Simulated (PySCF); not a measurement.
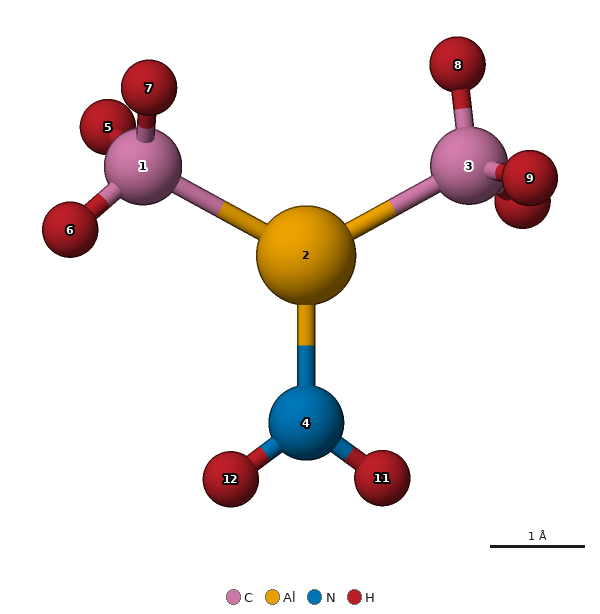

The starting structure (ball-and-stick view, seen at a tilt; atoms are numbered from 1 in the order of the input). Sticks mark near contacts. Bond lengths as drawn: Al–C 1.99 Å, Al–N 1.78 Å, C–H 1.09 Å and H–N 1.01 Å.

C₂H₈AlN: geometry relaxation

C₂H₈AlN, SMILES [CH3][Al]([CH3])[NH2], computed with PBE0-D3(BJ)/def2-SVPD geometry optimisation, gas phase (PySCF 2.14.0).

What the program printed
```
step   0  E = -377.82260181  max force = 0.011646
step   1  E = -377.82075168  max force = 0.009943
step   2  E = -377.82268318  max force = 0.006677
step   3  E = -377.82376545  max force = 0.002546
step   4  E = -377.82379977  max force = 0.001305
step   5  E = -377.82380942  max force = 0.000187
optimisation converged
```

Trajectory as extended XYZ (Å, eV, eV/Å), 6 frames, from step=0 to step=5
```
12
Properties=species:S:1:pos:R:3:forces:R:3 step=0 energy=-10281.07667
C    -0.4158   -1.6783    0.8177    0.2974   0.5007  -0.4003
Al    0.0964   -0.0175   -0.1590   -0.3500   0.0537   0.5843
C    -0.3468    1.8084    0.5064    0.1189  -0.5988  -0.2610
N     0.9829   -0.1697   -1.6973    0.1450  -0.0082  -0.2673
H    -1.4745   -1.9249    0.6961   -0.2993   0.0047  -0.0734
H     0.1504   -2.5417    0.4559    0.1357  -0.2176  -0.0893
H    -0.2414   -1.6060    1.8951    0.0647   0.0895   0.2600
H    -1.0360    1.7933    1.3555   -0.1522  -0.0711   0.1887
H     0.5440    2.3546    0.8309    0.2645   0.0991   0.0700
H    -0.8119    2.4188   -0.2736   -0.1111   0.1416  -0.2236
H     1.2598    0.5948   -2.3005   -0.0430   0.0900   0.1044
H     1.2930   -1.0319   -2.1272   -0.0706  -0.0836   0.1075
12
Properties=species:S:1:pos:R:3:forces:R:3 step=1 energy=-10281.02632
C     0.2683   -1.8450   -0.1378   -0.3980   0.0360   0.5113
Al    0.0473    0.1034   -0.0925    0.1809  -0.3708  -0.2582
C    -0.8974    1.1236    1.2773    0.1291   0.4198  -0.1695
N     0.8176    0.9241   -1.4812   -0.0581   0.1718   0.0935
H    -0.7123   -2.2964   -0.3746    0.0367  -0.0628  -0.0123
H     1.0113   -2.3186   -0.7895    0.1043   0.1773  -0.1241
H     0.4814   -2.1624    0.8997    0.0292  -0.1369  -0.0617
H    -1.5241    0.6219    2.0269    0.0612  -0.1567  -0.0969
H    -0.1419    1.7207    1.8221   -0.0912  -0.0313   0.0464
H    -1.5258    1.8675    0.7522   -0.0242  -0.0393   0.1224
H     0.8910    1.9019   -1.7275   -0.0553  -0.0127   0.0508
H     1.2846    0.3579   -2.1757    0.0854   0.0055  -0.1017
12
Properties=species:S:1:pos:R:3:forces:R:3 step=2 energy=-10281.07888
C     0.2413   -1.8519   -0.1008   -0.2055  -0.0313   0.2879
Al    0.0633    0.0982   -0.1184    0.0852  -0.2585  -0.1160
C    -0.8780    1.1223    1.2504    0.0975   0.3433  -0.1319
N     0.8287    0.9389   -1.4991   -0.0364  -0.0590   0.0951
H    -0.7338   -2.3130   -0.3412    0.0404  -0.0157  -0.0217
H     0.9894   -2.3053   -0.7644    0.0480   0.0911  -0.0792
H     0.4678   -2.1821    0.9294    0.0195  -0.0393  -0.0604
H    -1.4910    0.5742    1.9772    0.0143  -0.1369  -0.0339
H    -0.1394    1.7124    1.8221   -0.0517  -0.0115   0.0387
H    -1.5278    1.8650    0.7550   -0.0287  -0.0059   0.0755
H     0.8626    1.9289   -1.6985    0.0000   0.0001  -0.0270
H     1.3169    0.4111   -2.2125    0.0173   0.1234  -0.0270
12
Properties=species:S:1:pos:R:3:forces:R:3 step=3 energy=-10281.10833
C     0.2164   -1.8754   -0.0652   -0.0046  -0.0350   0.0102
Al    0.0728    0.0741   -0.1299   -0.0256   0.0419   0.0320
C    -0.8560    1.1492    1.2174    0.0249   0.0571  -0.0367
N     0.8315    0.9386   -1.4990    0.0042  -0.1309   0.0388
H    -0.7466   -2.3517   -0.3172    0.0061   0.0097  -0.0177
H     0.9698   -2.2811   -0.7583   -0.0130   0.0047  -0.0001
H     0.4698   -2.2321    0.9469    0.0177   0.0145  -0.0054
H    -1.4545    0.5461    1.9155   -0.0184  -0.0214   0.0207
H    -0.1386    1.7288    1.8225    0.0041  -0.0169   0.0138
H    -1.5297    1.8891    0.7549   -0.0117  -0.0137  -0.0031
H     0.8189    1.9374   -1.6518    0.0074   0.0276  -0.0220
H     1.3460    0.4752   -2.2367    0.0090   0.0625  -0.0305
12
Properties=species:S:1:pos:R:3:forces:R:3 step=4 energy=-10281.10926
C     0.2150   -1.8778   -0.0628    0.0022  -0.0159  -0.0021
Al    0.0726    0.0720   -0.1281   -0.0138   0.0326   0.0147
C    -0.8549    1.1537    1.2153    0.0021   0.0072  -0.0048
N     0.8329    0.9334   -1.4982    0.0052  -0.0671   0.0219
H    -0.7472   -2.3545   -0.3161    0.0003   0.0047  -0.0028
H     0.9667   -2.2781   -0.7605   -0.0042   0.0004  -0.0017
H     0.4746   -2.2361    0.9468    0.0066   0.0058  -0.0015
H    -1.4545    0.5473    1.9113   -0.0041   0.0006   0.0028
H    -0.1385    1.7300    1.8245    0.0014  -0.0080   0.0043
H    -1.5299    1.8924    0.7532   -0.0030  -0.0052  -0.0035
H     0.8135    1.9338   -1.6442    0.0079   0.0086  -0.0166
H     1.3497    0.4823   -2.2419   -0.0006   0.0364  -0.0105
12
Properties=species:S:1:pos:R:3:forces:R:3 step=5 energy=-10281.10953
C     0.2149   -1.8782   -0.0621    0.0031   0.0004  -0.0044
Al    0.0721    0.0721   -0.1262   -0.0017   0.0096  -0.0015
C    -0.8555    1.1554    1.2154   -0.0063  -0.0090   0.0043
N     0.8343    0.9296   -1.4976    0.0048  -0.0053   0.0068
H    -0.7478   -2.3546   -0.3137   -0.0020   0.0000   0.0054
H     0.9641   -2.2762   -0.7638   -0.0004   0.0003  -0.0024
H     0.4798   -2.2370    0.9459    0.0003  -0.0012  -0.0001
H    -1.4573    0.5486    1.9096    0.0003   0.0026  -0.0036
H    -0.1395    1.7288    1.8278   -0.0006   0.0006  -0.0005
H    -1.5297    1.8941    0.7524    0.0027   0.0027  -0.0011
H     0.8134    1.9305   -1.6434   -0.0005   0.0000   0.0002
H     1.3510    0.4852   -2.2450    0.0003  -0.0007  -0.0032
```

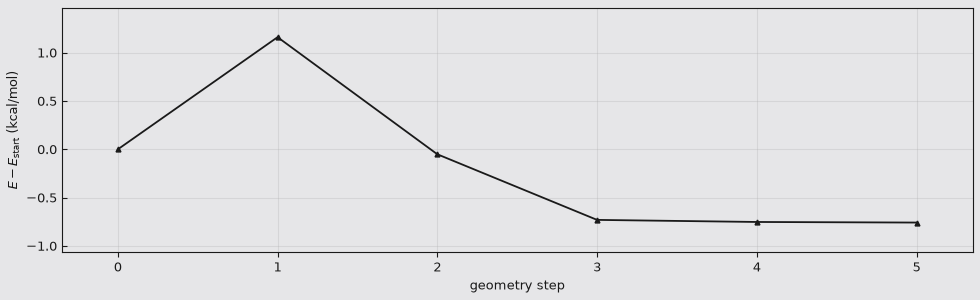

Progress of the relaxation, step by step (steps are counted from 0).

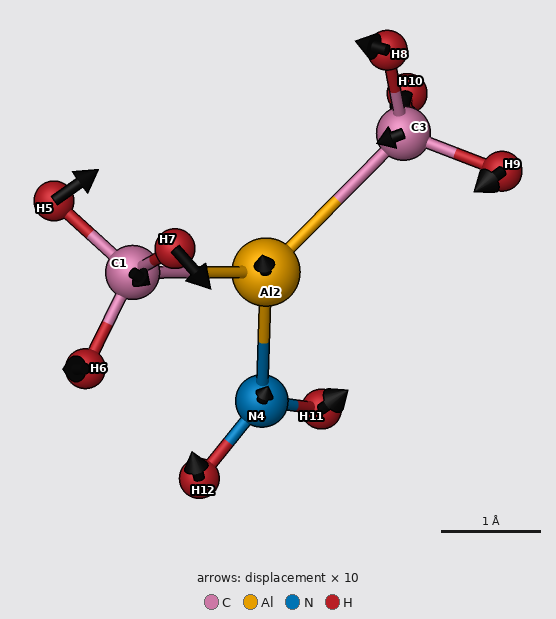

The starting structure with the displacements as black arrows, magnified 10 times (ball-and-stick view, seen at a tilt). The two geometries are laid on each other by the best rigid fit. The largest moves after the best rigid fit, 0.057 Å, are those of H5 and H7. Largest moves by element: H 0.057 Å, C 0.030 Å, Al 0.025 Å, N 0.020 Å. Among the contacts that change: Al2–C3 1.993 → 1.958 Å, C1–H5 1.094 → 1.103 Å, Al2–N4 1.782 → 1.788 Å. The energy falls by 0.76 kcal/mol in 5 geometry steps. Largest force component: 0.6 eV/Å at the start, 0.0096 eV/Å at the end. (Atoms are counted from 1 in the order of the input.)

This output came from the following input.

Input
```
{"job": {"xc": "PBE0", "basis": "def2-SVPD", "d3": "d3bj", "grid": 2, "kind": "geom"}, "charge": 0, "multiplicity": 1}
C     -0.415822    -1.678284     0.817697
Al     0.096386    -0.017534    -0.159026
C     -0.346824     1.808410     0.506360
N      0.982916    -0.169734    -1.697256
H     -1.474536    -1.924870     0.696126
H      0.150366    -2.541660     0.455936
H     -0.241362    -1.606002     1.895124
H     -1.036022     1.793262     1.355504
H      0.543966     2.354649     0.830895
H     -0.811865     2.418797    -0.273591
H      1.259801     0.594832    -2.300545
H      1.292996    -1.031865    -2.127223
```

The first line tells a small driver script what to run in PySCF; the rest is the geometry in Å.

Command:
```bash
OMP_NUM_THREADS=1 python <driver script> task.json out
```

Summary

```csv
quantity,value
outcome,converged
total energy,−377.823809 hartree
dipole moment,0.49 D
point group,C1
hardware,"1 CPU thread, shared host"
wall time,42 s
peak memory,0.63 GiB
```

Hardware: one thread of Arm Neoverse V2. The machine was shared with other jobs.
